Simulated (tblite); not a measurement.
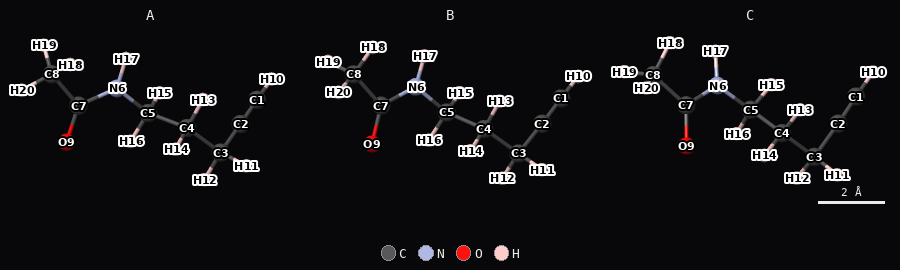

3 geometries from one relaxation of C₇H₁₁NO, in shuffled order. Style: ball-and-stick. Shown at a tilt.

Theory: tblite, GFN2-xTB geometry optimisation, gas phase. 

> Order the frames from highest to lowest energy.

C, B, A. They are steps 0, 89, 174, at +0.629 eV, +0.019 eV relative to the last. The energy falls by 0.629 eV in 174 geometry steps. The atom that moves furthest after the best rigid fit is H20 (1.03 Å). Largest moves by element: H 1.03 Å, O 0.96 Å, C 0.33 Å, N 0.24 Å. Among the contacts that change: N6–C7 1.429 → 1.355 Å, C7–O9 1.263 → 1.211 Å, N6–H17 1.056 → 1.007 Å, C2–C3 1.490 → 1.449 Å. Bond angles that change, for instance: N6–C5–H16 112.7° → 106.4°, H19–C8–H20 114.7° → 109.2°, C3–C4–C5 106.3° → 111.1°. Groups turn about C5–N6 by about 50°, C7–C8 by about 30°.

Time and hardware: the GFN2-xTB geometry optimisation behind this (20 atoms in its input) took 0.96 s of wall time on one thread of Arm Neoverse V2, with a peak memory of 0.18 GiB. The host was shared, so the time is rough.
